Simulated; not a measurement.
# Interface layers in Ag/MgO/Ti, part 7 of 7

What does a monolayer at the interface do to tunnelling in Ag/MgO/Ti? The lower electrode is Ag fcc(111), the upper one Ti hcp(0001); the barrier is MgO rock salt(111) (O and Mg faces). In the first transport cell, after relaxation, the nearest pair of electrode and barrier is Ag–O at 2.09 Å, along the normal, at the lower face and Ti–Mg at 3.23 Å, at a slant, at the upper one. Added layers are forced onto the same net, whatever their own spacing. All share a net of side 2.97 Å, which strains the lower electrode by +1.2 %, the upper one by +1.4 % and the barrier by -1.2 %, against typed lattice constants near PBE's. The first steps treat the bulk electrodes alone.

PBE DFT, plane waves, PAW files (the session's first sound run).

So far. Step 11 (T(E) of the junction, inserted 1 monolayer of Co at the …): At the Fermi level the transmission is 8.8e-5 (up) and 2.5e-4 (down), as a zone mean for one spin on this coarse mesh. In the worse lead the potential repeats within 22 meV, which the program lets pass. Step 12 (Conductance on a fine mesh, inserted 1 monolayer of Co …): G = 3.1e11 S/m² (1/G = 3.27 Ω µm²), 1.3 times the clean junction, a change inside the error estimates. The largest error estimate is 48 %, from the leads' potential steps.

## (14) A check of the settings: kpoints.mp_grid.shift = [0.5, 0.5, 0.0]

This step: PBE DFT, plane waves, PAW files; ballistic transmission by layer matching between semi-infinite leads; changed: kpoints.mp_grid.shift = [0.5, 0.5, 0.0].

System of this step: Ag/MgO/Ti. The cell holds 25 atoms: 8 Ag, 3 O, 3 Mg and 11 Ti. Its edges and angles: a = 2.970 Å, b = 2.970 Å, c = 64.304 Å, α = 90.0°, β = 90.0°, γ = 120.0°. Regions: left electrode, 8 atoms (8 Ag); barrier, 6 atoms (3 O and 3 Mg); right electrode, 11 atoms (11 Ti). Vacuum lies along c.

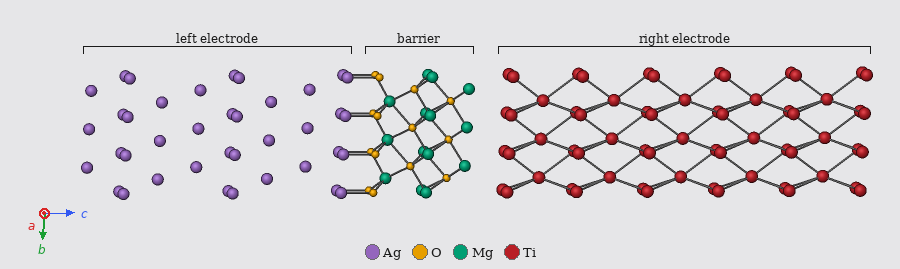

The cell of this step (silver purple, oxygen orange, magnesium teal, titanium red). Bonds to atoms that aren't drawn are left out. 1×3×1 cells are drawn. Some periodic images of atoms are drawn too.

This run repeats an earlier one, its twin (the spectrum run, 6 atomic planes between the electrodes, clean), with one setting changed (kpoints.mp_grid.shift; files written aside). It is meant to test whether the SCF mesh is converged. Where the input is shown as a difference, that is against the step before, not the twin.

input.yaml

```yaml
crystal:
  lattice:
    - [2.97, 0.0, 0.0]
    - [-1.485, 2.5720954492, 0.0]
    - [0.0, 0.0, 64.3035633397]
  atoms:
    - { symbol: Ag, position: [0.66666667, 0.33333333, 0.1088586641] }
    - { symbol: Ag, position: [0.0, 0.0, 0.1456888676] }
    - { symbol: Ag, position: [0.33333333, 0.66666667, 0.1825190712] }
    - { symbol: Ag, position: [0.66666667, 0.33333333, 0.2193492748] }
    - { symbol: Ag, position: [0.0, 0.0, 0.2561794784] }
    - { symbol: Ag, position: [0.33333333, 0.66666667, 0.293009682] }
    - { symbol: Ag, position: [0.66666667, 0.33333333, 0.3298398856] }
    - { symbol: Ag, position: [0.0, 0.0, 0.3659319506] }
    - { symbol: O, position: [0.0, 0.0, 0.3984067946] }
    - { symbol: Mg, position: [0.33333333, 0.66666667, 0.4128695498] }
    - { symbol: O, position: [0.66666667, 0.33333333, 0.4359320662] }
    - { symbol: Mg, position: [0.0, 0.0, 0.4518377846] }
    - { symbol: O, position: [0.33333333, 0.66666667, 0.47471971] }
    - { symbol: Mg, position: [0.66666667, 0.33333333, 0.4910548128] }
    - { symbol: Ti, position: [0.0, 0.0, 0.5337087706] }
    - { symbol: Ti, position: [0.33333333, 0.66666667, 0.5681141987] }
    - { symbol: Ti, position: [0.0, 0.0, 0.6040061028] }
    - { symbol: Ti, position: [0.33333333, 0.66666667, 0.639898007] }
    - { symbol: Ti, position: [0.0, 0.0, 0.6757899111] }
    - { symbol: Ti, position: [0.33333333, 0.66666667, 0.7116818153] }
    - { symbol: Ti, position: [0.0, 0.0, 0.7475737194] }
    - { symbol: Ti, position: [0.33333333, 0.66666667, 0.7834656235] }
    - { symbol: Ti, position: [0.0, 0.0, 0.8193575277] }
    - { symbol: Ti, position: [0.33333333, 0.66666667, 0.8552494318] }
    - { symbol: Ti, position: [0.0, 0.0, 0.8911413359] }
kpoints:
  mp_grid: { grid: [12, 12, 1], shift: [0.5, 0.5, 0.0] }
scf:
  occupations: { method: fermi_dirac, width: 0.1 }
  max_iter: 150
hamiltonian:
  xc: pbe
output:
  transmission:
    kmesh: [18, 18]
    e_range: [-4, 2]
    de: 0.1
    leads: [[3, 4], [19, 21]]
  dos: { projected: true, e_range: [-6, 5], de: 0.05 }
  write_potential: true
  write_density: true
  volumetric_format: npy
```

Command:

```bash
$ dft run input.yaml --threads 4 --pin off --max-ram 12288MiB --backend cpu --events-out ev --progress --plain --runs-dir out
```

Numbers of over 12 decimals in the logs are rounded to 6 here.

Log:

```text
Warning: crystal.symmetry: narrowed to the stabiliser of the k-point mesh — unitary ops 6 → 2; excluded 4 operations that carry a point of the 12×12×1 mesh (shift [0.5, 0.5, 0]) off the mesh (the run samples exactly the mesh kpoints.mp_grid names, as under crystal.symmetry.detect: false, and its converged state has the mesh's symmetry, not the crystal's; ε∞, the Born charges and the force constants of a linear response (`dielectric:` by the response, `phonons.method: dfpt`) are averaged over those of the crystal's operations that the state keeps within a tolerance, where `mesh_tensors`, `unaveraged_element` or `gamma_mean_max_change_ev_ang2` stands beside them; [rest of the remark cut]
[...]
Crystal: 25 atoms, lattice volume = 491.223 Å³
Basis set: ecut = 420 eV, 9383 PW (Γ)
Bands: 200, of which v1, the nominal top of the filled ones, is band 166 counted from 1 (165 counted from 0)
Symmetry: 2 space group operations
k-points: 42 of 144 (time reversal used)
[...]
SCF iter   1: F=—  HF=-95700.447160 eV  |F-HF|=—  |Δ(HF+E_count)|=         —  Δρ=2.26e-2  dr2=5.31e2  ethr=1.77e-3  ⟨swp⟩=5.5  Hψ=28257  notcnv=0  defer=2
[...]
SCF iter  13: F=-95698.909608 eV  HF=-95698.909608 eV  |F-HF|=7.89e-8  |Δ(HF+E_count)|=   2.07e-8  Δρ=1.30e-6  dr2=8.30e-8  ethr=3.01e-11  ⟨swp⟩=6.2  Hψ=21738  notcnv=0
SCF 1 converged in 13 iterations: F = -95698.909608 eV  dr2 = 8.30e-8
[...]
transmission: 432 of 4277 steps passed
transmission: 859 of 4277 steps passed
[...]
transmission: 4277 of 4277 steps passed
[...]
SCF converged after 13 iterations
Free energy (F): -95698.909608 eV
[...]
Internal energy: -95698.319239 eV  (E = F + TS)
E sigma→0 (E₀):  -95698.614424 eV
Entropy (-TS):   -0.590369 eV (-23.615 meV/atom)
Fermi energy:    10.173646 eV
[...]
--- Band table (eV; the first three rows and the last of 42) ---
  k-point 0: bands = [... 162 lower, 10.3225, 10.4325, 10.5256, 10.5454, 10.6471, 10.6613, 10.6780, 10.6945, ... 30 higher]
  k-point 1: bands = [... 162 lower, 10.0527, 10.1453, 10.2545, 10.2564, 10.2704, 10.3038, 10.3628, 10.4284, ... 30 higher]
  k-point 2: bands = [... 162 lower, 9.8318, 9.8686, 9.8891, 9.9130, 9.9367, 10.0217, 10.1384, 10.4905, ... 30 higher]
  k-point 41: bands = [... 162 lower, 9.8574, 10.0012, 10.2181, 10.4193, 10.6402, 10.6868, 10.7506, 10.9293, ... 30 higher]
--- Transmission ---
  basis      : 61 plane waves across, 47 finite elements along
  points     : 91, standing for a mesh of 18 x 18
[...]
channels       : 8.240741e-1 a spin
[...]
slowest decay  : 0.0647 /Å at (0.0000, 0.0000)
[...]
channels       : 5.679012e-1 a spin
[...]
slowest decay  : 0.0297 /Å at (0.3333, 0.1667)
  junction   : crystal 0 to crystal 1, 14.59 to 43.00 Å
    transmission   : 1.939873e-4 a spin
[...]
```

It took 8.4 min on 4 threads of Arm Neoverse V1, shared host; peak memory 5.3 GiB; 33 min of CPU time.

Numbers from this step:

* free energy: -95698.9096 eV
* Fermi energy: 10.17 eV
* transmission at the Fermi level (a spin, zone mean): 1.94e-4
* channels of the lower lead: 0.8241
* channels of the upper lead: 0.5679
* potential step in the lower lead: 8.8 meV
* potential step in the upper lead: 16.1 meV

One spin. Table of transmission, zone mean by energy, zero at the Fermi level:

| energy (eV) | transmission, zone mean |
| --- | --- |
| -4.0000 | 0.0507 |
| -3.8000 | 0.0774 |
| -3.5000 | 0.0834 |
| -3.3000 | 0.107 |
| -3.0000 | 0.142 |
| -2.9000 | 0.182 |
| -2.8000 | 0.141 |
| -2.5000 | 0.0920 |
| -2.3000 | 0.0510 |
| -2.0000 | 0.0375 |
| -1.8000 | 0.0141 |
| -1.5000 | 5.6e-4 |
| -1.3000 | 0.00653 |
| -1.2000 | 0.0159 |
| -1.0000 | 0.00190 |
| -0.8000 | 0.00702 |
| -0.5000 | 0.00674 |
| -0.3000 | 1.5e-4 |
| 0.0000 | 1.9e-4 |
| 0.2000 | 1.3e-4 |
| 0.5000 | 3.8e-4 |
| 0.7000 | 7.1e-4 |
| 1.0000 | 2.4e-4 |
| 1.2000 | 2.1e-4 |
| 1.5000 | 3.7e-4 |
| 1.7000 | 1.4e-4 |
| 2.0000 | 4.0e-5 |

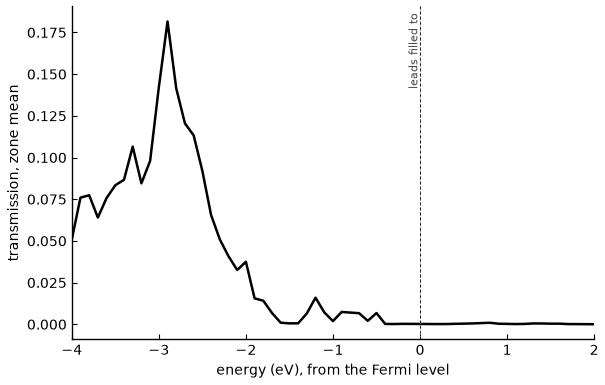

Transmission, zone mean, plotted against energy.

One spin. Open channels, zone mean against energy, zero at the Fermi level:

| energy (eV) | lower lead | upper lead |
| --- | --- | --- |
| -4.000 | 2.05 | 0.336 |
| -3.500 | 1.98 | 0.392 |
| -3.000 | 1.80 | 0.522 |
| -2.500 | 0.429 | 0.741 |
| -2.000 | 0.522 | 0.722 |
| -1.500 | 0.651 | 0.608 |
| -1.000 | 0.670 | 1.10 |
| -0.500 | 0.781 | 1.17 |
| 0.000 | 0.824 | 0.568 |
| 0.500 | 0.898 | 1.31 |
| 1.000 | 0.880 | 1.34 |
| 1.500 | 0.824 | 1.11 |
| 2.000 | 0.852 | 1.19 |

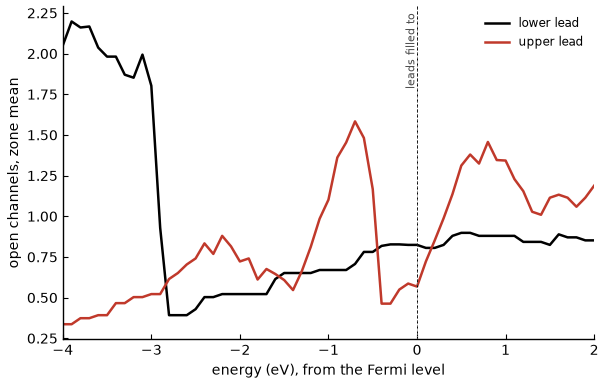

Open channels, zone mean against energy.

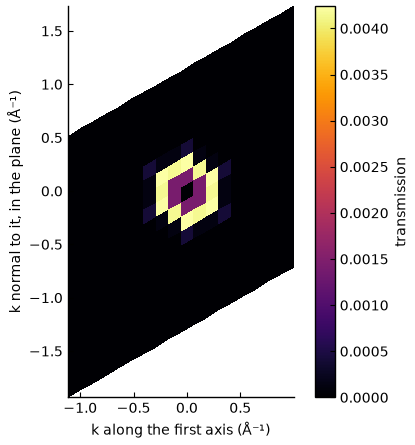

Transmission over k1 and k2. At 0.0000 eV from the Fermi level.

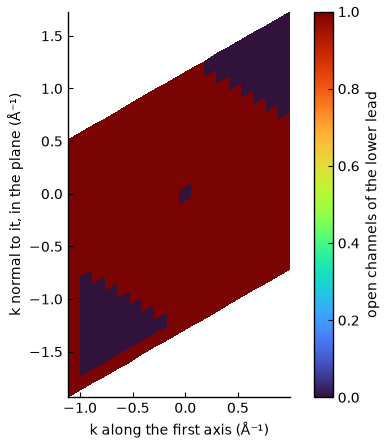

Open channels of the lower lead over k1 and k2. At 0.0000 eV from the Fermi level.

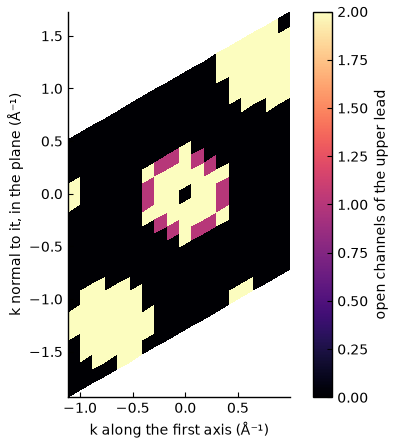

Open channels of the upper lead over k1 and k2. At 0.0000 eV from the Fermi level.

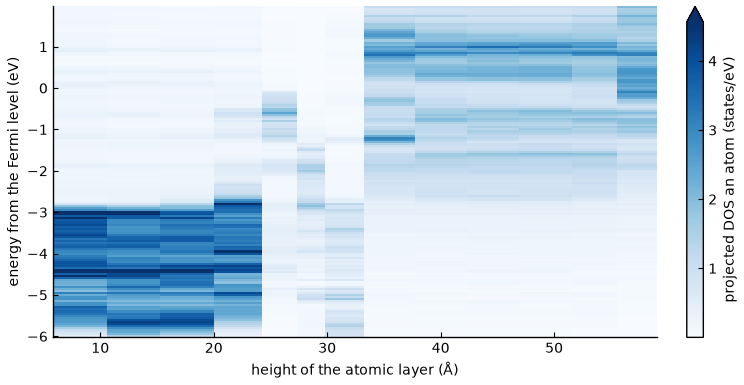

Projected DOS an atom over height of the atomic layer and energy from the Fermi level. Layers: Ag Ag Ag Ag Ag Ag Ag Ag O Mg O Mg O Mg Ti Ti Ti Ti Ti Ti Ti Ti Ti Ti Ti; projections on atoms miss part of the total, and the computed bands can run out at the top of the range; a column is the mean of 2 neighbouring layers, the last of those left over.

The transmission at the Fermi level, both spins, is 3.9e-4 against 3.9e-4 in the twin: no change within 1 %, at 2.6 times the CPU time.

## (15) Summary of results

| Property | Result |
| --- | --- |
| conductance, clean | 2.4e11 S/m² |
| conductance, 2 monolayer of Ta at the left face | 9.1e10 S/m² |
| conductance, 1 monolayer of Co at the left face | 3.1e11 S/m² |

**Reading.** With 2 monolayer of Ta at the left face the conductance is 0.37 times that of the clean junction. With 1 monolayer of Co at the left face the conductance is 1.3 times that of the clean junction, a change inside the error estimates. The program's largest error estimate on these conductances is 66 %, from the mesh across the current, in the run that gave 9.1e10 S/m². In 2 of these 3 runs a lead's potential steps by more than 25 meV, which the program flags as too much. No spin-orbit coupling, phonons, disorder or image charges enter; the interfaces are ordered, one cell wide and lattice-matched by strain. Semilocal gaps are too small, which can bring a band edge of the barrier nearer to the Fermi level than it is.

[Logs are printed without paths, hosts, clocks, repeated set-up lines and the standing remarks that a program may print on its own settings, such as how far it seeks lower states.]

[Hosts, paths, dates, database ids (printed as entryN), source tags and the programs' standing remarks are cut or masked in the printed files.]
